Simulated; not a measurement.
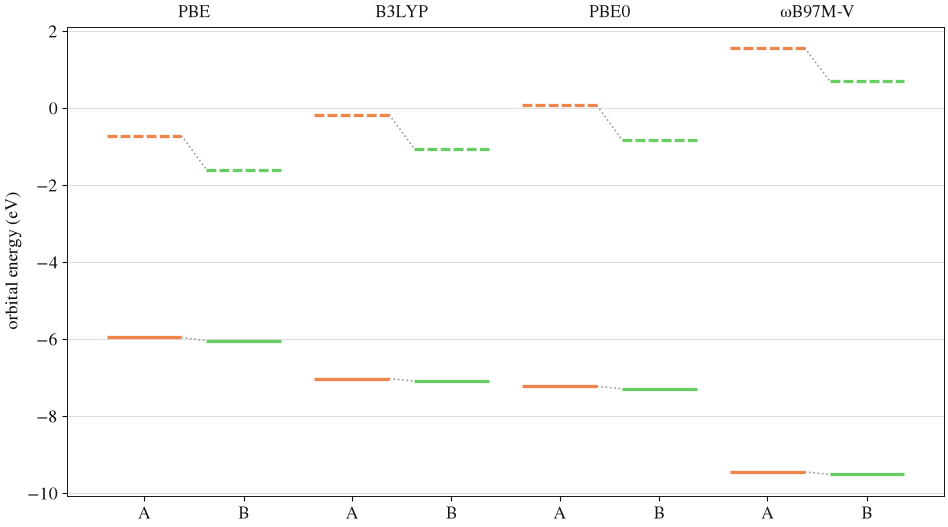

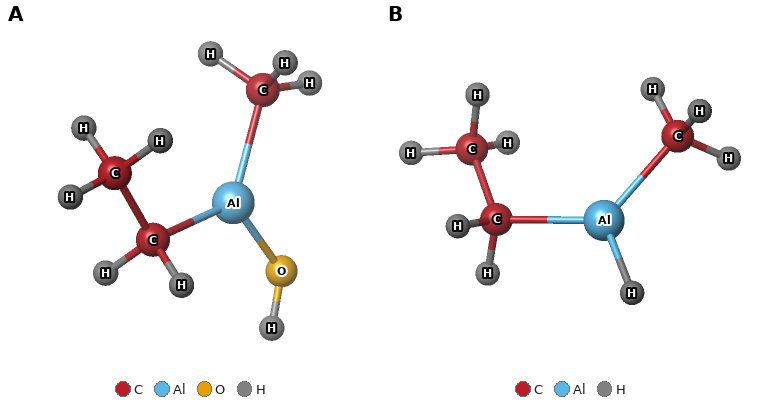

One change: A, C₃H₉AlO (SMILES C[CH2][Al]([CH3])[OH]), becomes B, C₃H₉Al (SMILES C[CH2][AlH][CH3]). OH on Al is replaced by H. HOMO (solid) and LUMO (dashed) computed in def2-TZVPP at PBE0-D4/def2-TZVP geometries, both minima by their frequencies, gas phase. Empty levels above zero depend strongly on the basis.

Q: What does the change do to HOMO and LUMO?

A: PBE: the HOMO falls by 0.09 eV, the LUMO falls by 0.88 eV, and the separation goes from 5.24 to 4.45 eV. B3LYP: the HOMO falls by 0.06 eV, the LUMO falls by 0.88 eV, and the separation goes from 6.86 to 6.04 eV. PBE0: the HOMO falls by 0.06 eV, the LUMO falls by 0.89 eV, and the separation goes from 7.30 to 6.47 eV. ωB97M-V: the HOMO falls by 0.06 eV, the LUMO falls by 0.85 eV, and the separation goes from 11.01 to 10.22 eV.

Q: Do the functionals agree on the effect?

A: They agree on the direction for both levels; the HOMO shift lies between −0.09 and −0.06 eV and the LUMO shift between −0.89 and −0.85 eV, while the separations themselves differ by up to 5.8 eV between functionals.

Note: one conformer of each flexible molecule.
